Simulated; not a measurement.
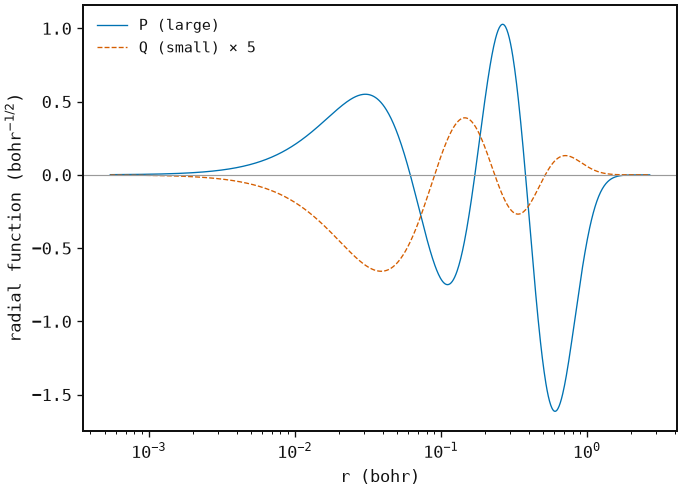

The uranium ion U³⁶⁺ in the configuration [Xe] 6s2. Method: Dirac Kohn-Sham, PBE, spin-unpolarised, spherical densities, finite nucleus; computed with the in-house radial solver.

The plot shows the large and small radial components of one occupied spinor.

Which spinor (n, l, j) is it?

It is 5p3/2. The spinor has κ = −2: the large component has l = 1 and 3 radial nodes (r = 0.0619, 0.171 and 0.381 bohr), the small one has l = 2. The small component carries 0.17 % of the norm; ⟨r⟩ = 0.601 bohr and the eigenvalue is −1240 eV. The nodes of P give n − l − 1 and its extent picks the shell; Q has as many nodes as P for κ < 0 and one more for κ > 0.

Time and hardware: the run behind this needed 0.12 s on one thread (processor not recorded).
